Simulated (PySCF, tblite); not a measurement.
# C2HF3O: bond homolysis, part 2 of 3

tblite 0.8.0 and PySCF 2.14.0. Atoms count from 0.

### 10 Harmonic vibrations (C2HF2O radical): PBE0-D3(BJ)/def2-SVP

Job settings and geometry (Å):

```
{"job": {"xc": "PBE0", "basis": "def2-SVP", "d3": "d3bj", "grid": 2, "kind": "hessian"}, "charge": 0, "multiplicity": 2}
O      0.711532    -0.163323    -1.799528
C      0.188734     0.377678    -0.830627
C     -0.390728    -0.352457     0.236273
F     -0.426820    -1.643753     0.295310
F     -0.948713     0.225577     1.259313
H      0.119421     1.481334    -0.700896
```

Log:

```text
coarse grid: 6056 points
cycle   1  E = -350.7371064156  dE =  9.879e-01  |g| = 7.412e-01  |ddm| = 1.950e+00
cycle   2  E = -348.9465326750  dE =  1.791e+00  |g| = 1.995e+00  |ddm| = 2.511e+00
cycle   3  E = -350.9395935172  dE = -1.993e+00  |g| = 2.859e-01  |ddm| = 2.243e+00
cycle   4  E = -350.9696549819  dE = -3.006e-02  |g| = 1.481e-01  |ddm| = 3.864e-01
cycle   5  E = -350.9774557786  dE = -7.801e-03  |g| = 3.069e-02  |ddm| = 1.118e-01
cycle   6  E = -350.9781156795  dE = -6.599e-04  |g| = 1.797e-02  |ddm| = 4.230e-02
cycle   7  E = -350.9783781876  dE = -2.625e-04  |g| = 7.898e-03  |ddm| = 3.136e-02
cycle   8  E = -350.9784471773  dE = -6.899e-05  |g| = 3.224e-03  |ddm| = 1.783e-02
cycle   9  E = -350.9784557981  dE = -8.621e-06  |g| = 1.372e-03  |ddm| = 4.502e-03
final grid: 62208 points
cycle  10  E = -351.0292355692  dE = -7.059e-06  |g| = 6.276e-03  |ddm| = 9.809e-03
cycle  11  E = -351.0291965685  dE =  3.900e-05  |g| = 1.200e-02  |ddm| = 1.351e-02
cycle  12  E = -351.0292515841  dE = -5.502e-05  |g| = 8.449e-04  |ddm| = 9.775e-03
cycle  13  E = -351.0292519668  dE = -3.826e-07  |g| = 3.116e-04  |ddm| = 8.735e-04
cycle  14  E = -351.0292521774  dE = -2.106e-07  |g| = 1.747e-04  |ddm| = 9.549e-04
cycle  15  E = -351.0292522110  dE = -3.361e-08  |g| = 8.049e-05  |ddm| = 4.021e-04
cycle  16  E = -351.0292522166  dE = -5.613e-09  |g| = 1.854e-05  |ddm| = 1.676e-04
cycle  17  E = -351.0292522168  dE = -2.498e-10  |g| = 7.604e-06  |ddm| = 3.330e-05
cycle  18  E = -351.0292522169  dE = -3.206e-11  |g| = 3.377e-06  |ddm| = 9.660e-06
converged SCF energy = -351.0292522169

mode    cm-1
  1     236.6
  2     240.5
  3     379.2
  4     495.3
  5     659.6
  6     901.5
  7     924.8
  8    1338.3
  9    1461.9
 10    1560.4
 11    1639.0
 12    3005.2
ZPE 76.814  H(298)-E 91.503  G(298)-E 2.019 kJ/mol  S 300.13 J/(mol K)
```

Wall time 72 s (1 thread of Arm Neoverse V2, shared host); peak memory 1.2 GiB.

Zero-point energy 76.81 kJ/mol (xTB gave 70.83).

### 11 Single point (C₂HF₂O radical): M06-2X/def2-TZVP

Geometry: PBE0-D3(BJ)/def2-SVP.

Job settings and geometry (Å):

```
{"job": {"kind": "sp", "xc": "M06-2X", "basis": "def2-TZVP", "grid": 3}, "charge": 0, "multiplicity": 2}
O      0.711532    -0.163323    -1.799528
C      0.188734     0.377678    -0.830627
C     -0.390728    -0.352457     0.236273
F     -0.426820    -1.643753     0.295310
F     -0.948713     0.225577     1.259313
H      0.119421     1.481334    -0.700896
```

Log:

```text
coarse grid: 28616 points
cycle   1  E = -351.4334205078  dE =  1.105e+00  |g| = 7.388e-01  |ddm| = 1.532e+00
cycle   2  E = -350.9405825208  dE =  4.928e-01  |g| = 1.375e+00  |ddm| = 1.480e+00
cycle   3  E = -351.6634760998  dE = -7.229e-01  |g| = 1.153e-01  |ddm| = 1.113e+00
cycle   4  E = -351.6674274418  dE = -3.951e-03  |g| = 8.854e-02  |ddm| = 1.086e-01
cycle   5  E = -351.6703225108  dE = -2.895e-03  |g| = 2.003e-02  |ddm| = 6.232e-02
cycle   6  E = -351.6707495970  dE = -4.271e-04  |g| = 9.378e-03  |ddm| = 3.029e-02
cycle   7  E = -351.6708761331  dE = -1.265e-04  |g| = 3.348e-03  |ddm| = 2.063e-02
cycle   8  E = -351.6708883032  dE = -1.217e-05  |g| = 1.371e-03  |ddm| = 5.438e-03
cycle   9  E = -351.6708903953  dE = -2.092e-06  |g| = 6.846e-04  |ddm| = 1.760e-03
final grid: 80656 points
cycle  10  E = -351.6714149458  dE = -7.100e-06  |g| = 1.305e-03  |ddm| = 6.134e-03
cycle  11  E = -351.6714154166  dE = -4.707e-07  |g| = 1.276e-03  |ddm| = 1.350e-03
cycle  12  E = -351.6714159189  dE = -5.023e-07  |g| = 2.571e-04  |ddm| = 6.156e-04
cycle  13  E = -351.6714160636  dE = -1.448e-07  |g| = 1.226e-04  |ddm| = 5.451e-04
cycle  14  E = -351.6714161022  dE = -3.855e-08  |g| = 7.614e-05  |ddm| = 2.850e-04
cycle  15  E = -351.6714161146  dE = -1.247e-08  |g| = 3.876e-05  |ddm| = 2.038e-04
cycle  16  E = -351.6714161165  dE = -1.841e-09  |g| = 1.599e-05  |ddm| = 6.383e-05
converged SCF energy = -351.6714161165
```

It took 23 s on 1 thread of Arm Neoverse V2, shared host; peak memory 0.68 GiB.

### 12 Harmonic vibrations (CHO radical): PBE0-D3(BJ)/def2-SVP

Job settings and geometry (Å):

```
{"job": {"xc": "PBE0", "basis": "def2-SVP", "d3": "d3bj", "grid": 2, "kind": "hessian"}, "charge": 0, "multiplicity": 2}
O      0.374060    -0.569917    -1.738611
C      0.283099     0.213949    -0.871982
H      0.605040     1.300320    -0.944808
```

Log:

```text
coarse grid: 2792 points
cycle   1  E = -113.5346558560  dE =  2.157e-01  |g| = 4.406e-01  |ddm| = 1.426e+00
cycle   2  E = -113.1570918496  dE =  3.776e-01  |g| = 1.063e+00  |ddm| = 9.776e-01
cycle   3  E = -113.6147605023  dE = -4.577e-01  |g| = 2.435e-02  |ddm| = 7.284e-01
cycle   4  E = -113.6150655900  dE = -3.051e-04  |g| = 1.058e-02  |ddm| = 5.248e-02
cycle   5  E = -113.6151292322  dE = -6.364e-05  |g| = 2.891e-03  |ddm| = 1.373e-02
cycle   6  E = -113.6151341451  dE = -4.913e-06  |g| = 4.714e-04  |ddm| = 5.324e-03
final grid: 27792 points
cycle   7  E = -113.6377775925  dE =  5.454e-06  |g| = 5.910e-03  |ddm| = 6.827e-03
cycle   8  E = -113.6377250445  dE =  5.255e-05  |g| = 1.307e-02  |ddm| = 1.095e-02
cycle   9  E = -113.6377911179  dE = -6.607e-05  |g| = 9.011e-05  |ddm| = 7.681e-03
cycle  10  E = -113.6377911276  dE = -9.713e-09  |g| = 5.546e-05  |ddm| = 1.702e-04
cycle  11  E = -113.6377911306  dE = -2.981e-09  |g| = 2.429e-05  |ddm| = 9.155e-05
cycle  12  E = -113.6377911314  dE = -8.026e-10  |g| = 6.356e-06  |ddm| = 5.022e-05
cycle  13  E = -113.6377911315  dE = -9.589e-11  |g| = 2.599e-06  |ddm| = 1.782e-05
converged SCF energy = -113.6377911315

mode    cm-1
  1    1118.2
  2    2011.4
  3    2693.2
ZPE 34.828  H(298)-E 44.806  G(298)-E -22.077 kJ/mol  S 224.33 J/(mol K)
```

It took 4.5 s on 1 thread of Arm Neoverse V2, shared host.

Zero-point energy 34.83 kJ/mol (xTB gave 34.40).

### 13 Relaxing the molecule with GFN2-xTB

This step treats CF3 radical, labelled `F[C](F)F` (the label fixes atoms and charge, not where charge and spin sit).

Job settings and geometry (Å):

```
{"job": {"kind": "relax", "xc": "GFN2-xTB", "basis": "xTB"}, "charge": 0, "multiplicity": 2}
C     -0.183400    -0.173300     0.544800
F      0.747800     0.097400     1.419300
F     -0.513300    -1.448400     0.626700
F     -1.263400     0.593700     0.838400
```

Log:

```text
step      E/eV     max force
  0    -442.11499    1.693
  1    -442.15894    0.718
  2    -442.17412    0.452
  3    -442.18231    0.239
  4    -442.18361    0.037
  5    -442.18363    0.015
  6    -442.18365    0.016
  7    -442.18365    0.012
  8    -442.18366    0.004
```

The steps of the relaxation:

| step | energy from step 0 (eV) | largest force (eV/Å) |
| --- | --- | --- |
| 0 | 0.0000 | 1.6928 |
| 1 | -0.0439 | 0.7176 |
| 2 | -0.0591 | 0.4518 |
| 3 | -0.0673 | 0.2389 |
| 4 | -0.0686 | 0.0369 |
| 5 | -0.0686 | 0.0149 |
| 6 | -0.0687 | 0.0158 |
| 7 | -0.0687 | 0.0118 |
| 8 | -0.0687 | 0.0037 |

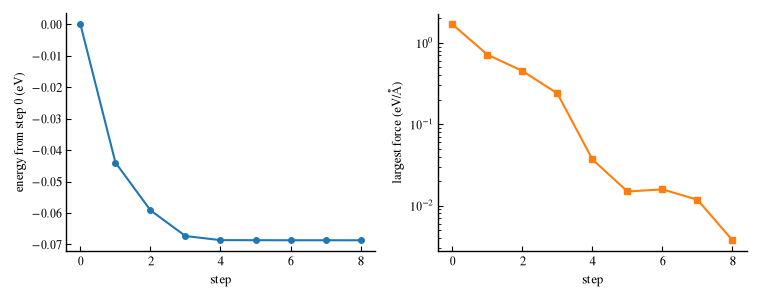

Energy and force, step by step.

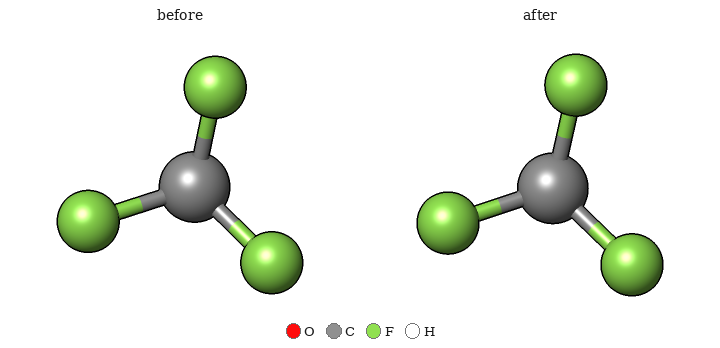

The geometry before (left) and after (right).

Distances of close pairs at the start and the end, largest changes first:

```csv
bond,before (Å),after (Å),change (Å)
C0–F3,1.357,1.320,-0.037
C0–F1,1.306,1.320,+0.014
C0–F2,1.320,1.320,+0.000
```

The final coordinates are the input of the step that follows.

### 14 Harmonic vibrations with GFN2-xTB

Job settings and geometry (Å):

```
{"job": {"kind": "ir", "xc": "GFN2-xTB", "basis": "xTB"}, "charge": 0, "multiplicity": 2}
C     -0.211926    -0.172903     0.595662
F      0.783716     0.107280     1.415861
F     -0.518299    -1.456898     0.605004
F     -1.265862     0.591925     0.812663
```

Log:

```text
mode    cm-1     km/mol
  1     435.8     12.71
  2     435.8     12.71
  3     532.0     28.13
  4    1014.2      8.55
  5    1206.7    342.43
  6    1207.1    342.42
ZPE 28.900  H(298)-E 40.972  G(298)-E -38.865 kJ/mol  S 267.77 J/(mol K)
```

The strongest bands and the atoms that carry them (share of the mass-weighted mode):

```csv
cm⁻¹,km/mol,atoms
436,12.7,"F2 36 %, F3 32 %, F1 22 %"
436,12.7,"F1 39 %, F3 28 %, F2 24 %"
532,28.1,"C0 46 %, F1 18 %, F2 18 %, F3 18 %"
1014,8.6,"C0 36 %, F3 21 %, F1 21 %, F2 21 %"
1207,342.4,"C0 71 %, F3 19 %"
1207,342.4,"C0 71 %, F1 15 %, F2 14 %"
```

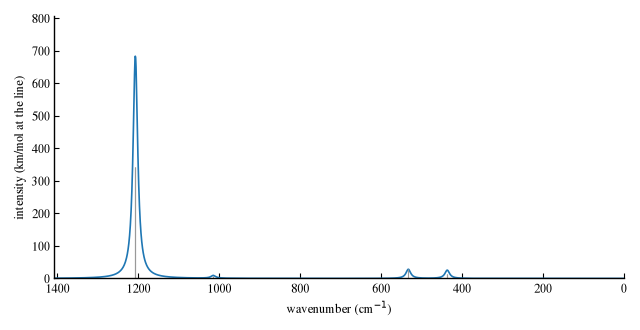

The infrared spectrum from these modes, unscaled. Lines are broadened to a width of 14 cm⁻¹ (Lorentzian).

### 15 Relaxing the molecule at PBE0-D3(BJ)/def2-SVP

This step treats CF₃ radical, labelled `F[C](F)F` (the label fixes atoms and charge, not where charge and spin sit).

Job settings and geometry (Å):

```
{"job": {"xc": "PBE0", "basis": "def2-SVP", "d3": "d3bj", "grid": 1, "kind": "geom"}, "charge": 0, "multiplicity": 2}
C     -0.211926    -0.172903     0.595662
F      0.783716     0.107280     1.415861
F     -0.518299    -1.456898     0.605004
F     -1.265862     0.591925     0.812663
```

Log:

```text
step   0  E = -336.98248966  max force = 0.011302
step   1  E = -336.98288117  max force = 0.007157
step   2  E = -336.98299437  max force = 0.001825
step   3  E = -336.98301504  max force = 0.000291
step   4  E = -336.98301549  max force = 0.000232
optimisation converged
```

Wall time 5.2 s (1 thread of Arm Neoverse V2, shared host).

Step by step:

| step | energy from step 0 (eV) | largest force component (eV/Å) |
| --- | --- | --- |
| 0 | 0.0000 | 0.5812 |
| 1 | -0.0107 | 0.3680 |
| 2 | -0.0137 | 0.0938 |
| 3 | -0.0143 | 0.0150 |
| 4 | -0.0143 | 0.0119 |

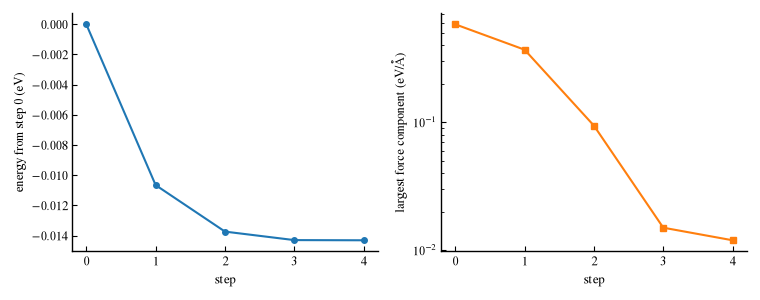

Energy and largest force along the relaxation.

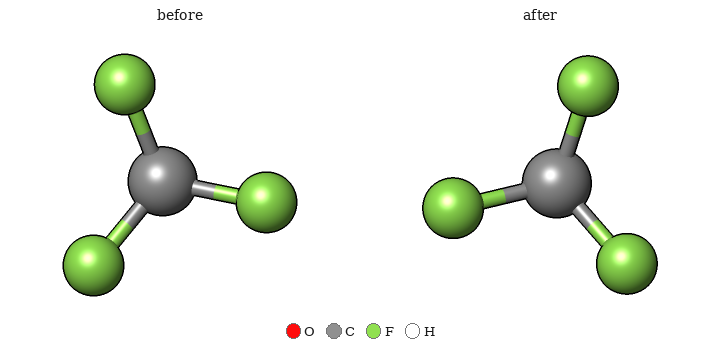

The geometry before (left) and after (right).

Close pairs (by a distance rule), those that changed most:

| bond | before (Å) | after (Å) | change (Å) |
| --- | --- | --- | --- |
| C0–F3 | 1.320 | 1.310 | -0.010 |
| C0–F1 | 1.320 | 1.311 | -0.009 |
| C0–F2 | 1.320 | 1.311 | -0.009 |

The next job starts from the end point, and lists it.

```
                         at the end point                  value
  point group (found at 0.08 Å tolerance)                    C3v
rotational constants (GHz, main isotopes)  10.973, 10.955, 5.669
                        dipole moment (D)                   0.23
                                     ⟨S²⟩                  0.752
```

### 16 Harmonic vibrations (CF3 radical): PBE0-D3(BJ)/def2-SVP

Job settings and geometry (Å):

```
{"job": {"xc": "PBE0", "basis": "def2-SVP", "d3": "d3bj", "grid": 2, "kind": "hessian"}, "charge": 0, "multiplicity": 2}
C     -0.210680    -0.168082     0.585837
F     -1.197140    -1.023267     0.471072
F     -0.607259     0.951379     1.140514
F      0.802716    -0.690633     1.231721
```

Log:

```text
coarse grid: 4344 points
cycle   1  E = -336.8271570632  dE =  6.577e-01  |g| = 5.669e-01  |ddm| = 1.650e+00
cycle   2  E = -336.7210870890  dE =  1.061e-01  |g| = 8.162e-01  |ddm| = 8.689e-01
cycle   3  E = -336.9408222053  dE = -2.197e-01  |g| = 3.151e-02  |ddm| = 5.021e-01
cycle   4  E = -336.9411791876  dE = -3.570e-04  |g| = 9.369e-03  |ddm| = 2.835e-02
cycle   5  E = -336.9412276928  dE = -4.851e-05  |g| = 2.106e-03  |ddm| = 1.607e-02
cycle   6  E = -336.9412311480  dE = -3.455e-06  |g| = 6.212e-04  |ddm| = 3.151e-03
final grid: 46024 points
cycle   7  E = -336.9830167136  dE = -1.387e-05  |g| = 1.761e-03  |ddm| = 4.653e-03
cycle   8  E = -336.9830159814  dE =  7.322e-07  |g| = 2.358e-03  |ddm| = 2.444e-03
cycle   9  E = -336.9830177825  dE = -1.801e-06  |g| = 7.365e-05  |ddm| = 1.374e-03
cycle  10  E = -336.9830177865  dE = -4.059e-09  |g| = 2.786e-05  |ddm| = 8.647e-05
cycle  11  E = -336.9830177871  dE = -6.112e-10  |g| = 1.006e-05  |ddm| = 4.124e-05
cycle  12  E = -336.9830177872  dE = -7.668e-11  |g| = 2.401e-06  |ddm| = 1.504e-05
converged SCF energy = -336.9830177872

mode    cm-1
  1     521.4
  2     522.1
  3     714.8
  4    1128.6
  5    1335.6
  6    1336.3
ZPE 33.249  H(298)-E 44.650  G(298)-E -34.075 kJ/mol  S 264.04 J/(mol K)
```

It took 22 s on 1 thread of Arm Neoverse V2, shared host; peak memory 0.83 GiB.

Zero-point energy 33.25 kJ/mol (xTB gave 28.90).

### 17 Single point (CHO radical): M06-2X/def2-TZVP

Geometry: PBE0-D3(BJ)/def2-SVP.

Job settings and geometry (Å):

```
{"job": {"kind": "sp", "xc": "M06-2X", "basis": "def2-TZVP", "grid": 3}, "charge": 0, "multiplicity": 2}
O      0.374060    -0.569917    -1.738611
C      0.283099     0.213949    -0.871982
H      0.605040     1.300320    -0.944808
```

Log:

```text
coarse grid: 12832 points
cycle   1  E = -113.7683162346  dE =  2.296e-01  |g| = 4.362e-01  |ddm| = 1.135e+00
cycle   2  E = -113.6052178991  dE =  1.631e-01  |g| = 8.216e-01  |ddm| = 5.543e-01
cycle   3  E = -113.8495674118  dE = -2.443e-01  |g| = 2.401e-02  |ddm| = 3.616e-01
cycle   4  E = -113.8499108551  dE = -3.434e-04  |g| = 9.744e-03  |ddm| = 3.398e-02
cycle   5  E = -113.8499649169  dE = -5.406e-05  |g| = 2.952e-03  |ddm| = 1.652e-02
cycle   6  E = -113.8499712098  dE = -6.293e-06  |g| = 7.870e-04  |ddm| = 4.829e-03
final grid: 38008 points
cycle   7  E = -113.8501508862  dE = -2.313e-06  |g| = 1.241e-03  |ddm| = 3.703e-03
cycle   8  E = -113.8501503584  dE =  5.278e-07  |g| = 1.869e-03  |ddm| = 1.279e-03
cycle   9  E = -113.8501515397  dE = -1.181e-06  |g| = 1.817e-04  |ddm| = 8.178e-04
cycle  10  E = -113.8501515762  dE = -3.649e-08  |g| = 9.207e-05  |ddm| = 3.208e-04
cycle  11  E = -113.8501515930  dE = -1.677e-08  |g| = 3.449e-05  |ddm| = 2.058e-04
cycle  12  E = -113.8501515972  dE = -4.239e-09  |g| = 1.420e-05  |ddm| = 1.093e-04
converged SCF energy = -113.8501515972
```

It took 2.4 s on 1 thread of Arm Neoverse V2, shared host.

### 18 Single point (CF3 radical): M06-2X/def2-TZVP

Geometry: PBE0-D3(BJ)/def2-SVP.

Job settings and geometry (Å):

```
{"job": {"kind": "sp", "xc": "M06-2X", "basis": "def2-TZVP", "grid": 3}, "charge": 0, "multiplicity": 2}
C     -0.210680    -0.168082     0.585837
F     -1.197140    -1.023267     0.471072
F     -0.607259     0.951379     1.140514
F      0.802716    -0.690633     1.231721
```

Log:

```text
coarse grid: 21080 points
cycle   1  E = -337.4776857456  dE =  7.273e-01  |g| = 5.739e-01  |ddm| = 1.449e+00
cycle   2  E = -337.4612876935  dE =  1.640e-02  |g| = 6.800e-01  |ddm| = 7.483e-01
cycle   3  E = -337.5981186300  dE = -1.368e-01  |g| = 4.785e-02  |ddm| = 2.757e-01
cycle   4  E = -337.5990981967  dE = -9.796e-04  |g| = 1.509e-02  |ddm| = 4.212e-02
cycle   5  E = -337.5993311727  dE = -2.330e-04  |g| = 4.090e-03  |ddm| = 3.689e-02
cycle   6  E = -337.5993588234  dE = -2.765e-05  |g| = 1.110e-03  |ddm| = 1.175e-02
cycle   7  E = -337.5993605059  dE = -1.683e-06  |g| = 2.960e-04  |ddm| = 2.385e-03
final grid: 56904 points
cycle   8  E = -337.5998514887  dE = -4.135e-06  |g| = 1.349e-03  |ddm| = 4.022e-03
cycle   9  E = -337.5998516359  dE = -1.472e-07  |g| = 1.192e-03  |ddm| = 1.082e-03
cycle  10  E = -337.5998519801  dE = -3.442e-07  |g| = 1.711e-04  |ddm| = 4.455e-04
cycle  11  E = -337.5998519918  dE = -1.175e-08  |g| = 5.236e-05  |ddm| = 1.131e-04
cycle  12  E = -337.5998519940  dE = -2.140e-09  |g| = 1.444e-05  |ddm| = 6.239e-05
converged SCF energy = -337.5998519940
```

It took 7.8 s on 1 thread of Arm Neoverse V2, shared host.

### 19 Geometry optimisation with GFN2-xTB

This step treats C₂F₃O radical, labelled `O=[C]C(F)(F)F` (the label fixes atoms and charge, not where charge and spin sit).

Job settings and geometry (Å):

```
{"job": {"kind": "relax", "xc": "GFN2-xTB", "basis": "xTB"}, "charge": 0, "multiplicity": 2}
O      0.390400    -0.574300    -1.746600
C      0.285400     0.227500    -0.872400
C     -0.182200    -0.174800     0.553300
F      0.756100     0.103300     1.421700
F     -0.534000    -1.444600     0.634800
F     -1.271900     0.577400     0.850200
```

Log:

```text
step      E/eV     max force
  0    -610.34439    2.089
  1    -610.35005    3.525
  2    -610.40462    0.428
  3    -610.40986    0.299
  4    -610.41724    0.171
  5    -610.41845    0.174
  6    -610.42071    0.125
  7    -610.42154    0.084
  8    -610.42236    0.093
  9    -610.42295    0.086
 10    -610.42349    0.070
 11    -610.42381    0.057
 12    -610.42397    0.029
 13    -610.42402    0.021
 14    -610.42403    0.011
 15    -610.42404    0.006
```

Step by step:

```
step  energy from step 0 (eV)  largest force (eV/Å)
   0                   0.0000                2.0895
   1                  -0.0057                3.5254
   2                  -0.0602                0.4276
   3                  -0.0655                0.2994
   4                  -0.0729                0.1705
   5                  -0.0741                0.1742
   6                  -0.0763                0.1245
   7                  -0.0772                0.0842
   8                  -0.0780                0.0931
   9                  -0.0786                0.0861
  10                  -0.0791                0.0701
  11                  -0.0794                0.0566
  12                  -0.0796                0.0292
  13                  -0.0796                0.0212
  14                  -0.0796                0.0114
  15                  -0.0797                0.0062
```

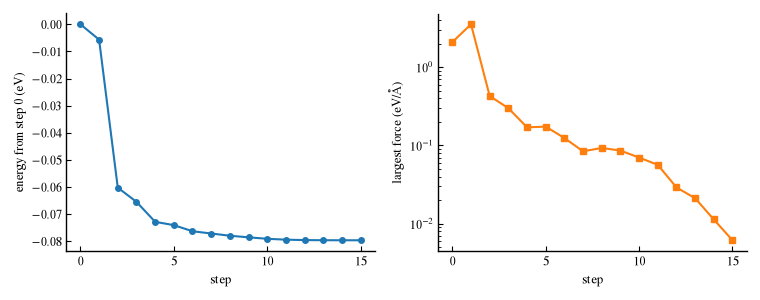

Energy and force, step by step.

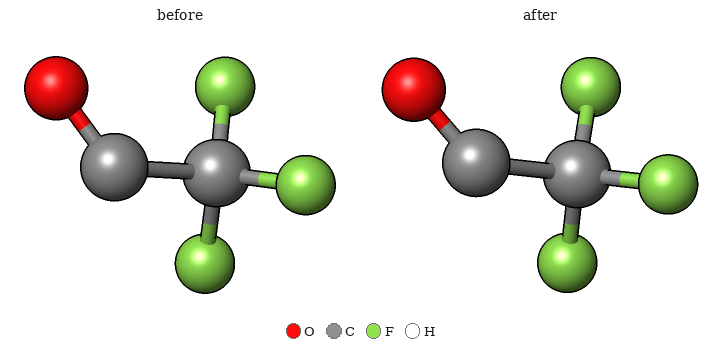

Before and after, at one scale.

Close pairs (by a distance rule), those that changed most:

```
 bond  before (Å)  after (Å)  change (Å)
C2–F5       1.357      1.331      -0.026
C2–F3       1.308      1.331      +0.023
C2–F4       1.320      1.341      +0.021
O0–C1       1.191      1.174      -0.017
C1–C2       1.553      1.537      -0.017
```

The end geometry stands in the next job.

### 20 Harmonic vibrations with GFN2-xTB

Job settings and geometry (Å):

```
{"job": {"kind": "ir", "xc": "GFN2-xTB", "basis": "xTB"}, "charge": 0, "multiplicity": 2}
O      0.415628    -0.527176    -1.803219
C      0.282679     0.177328    -0.874037
C     -0.201588    -0.160477     0.544557
F      0.759049     0.100074     1.428750
F     -0.544672    -1.448786     0.689423
F     -1.267443     0.573457     0.855577
```

Log:

```text
mode    cm-1     km/mol
  1       9.9      1.30
  2     200.1      3.05
  3     367.3      0.11
  4     394.7      9.07
  5     471.9     20.82
  6     486.7     17.39
  7     610.0     28.63
  8     751.4      0.56
  9    1012.3    297.89
 10    1080.9    330.91
 11    1098.5    231.47
 12    1974.3    116.26
ZPE 50.590  H(298)-E 68.265  G(298)-E -30.297 kJ/mol  S 330.58 J/(mol K)
```

The strongest bands and the atoms that carry them (share of the mass-weighted mode):

```
cm⁻¹  km/mol                               atoms
 395     9.1  F5 30 %, F3 29 %, O0 26 %, C1 12 %
 472    20.8  F4 29 %, F3 25 %, F5 25 %, C2 13 %
 487    17.4  F4 31 %, F5 19 %, F3 19 %, C1 14 %
 610    28.6           C1 36 %, F5 19 %, F3 18 %
1012   297.9                    C2 73 %, F4 23 %
1081   330.9           C2 70 %, F3 17 %, F5 13 %
1098   231.5           C2 72 %, F5 15 %, F3 11 %
1974   116.3                    C1 59 %, O0 41 %
```

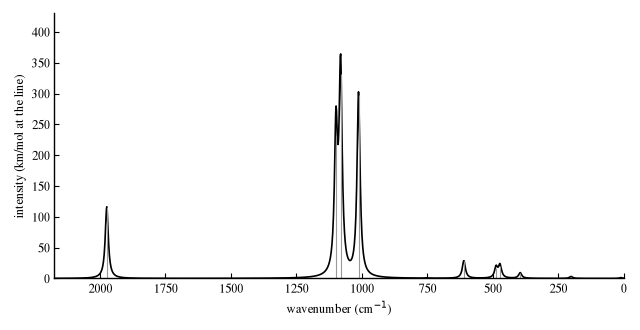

The infrared spectrum from these modes, unscaled. Lines are broadened to a width of 14 cm⁻¹ (Lorentzian).

(Continued in part 3 of 3.)
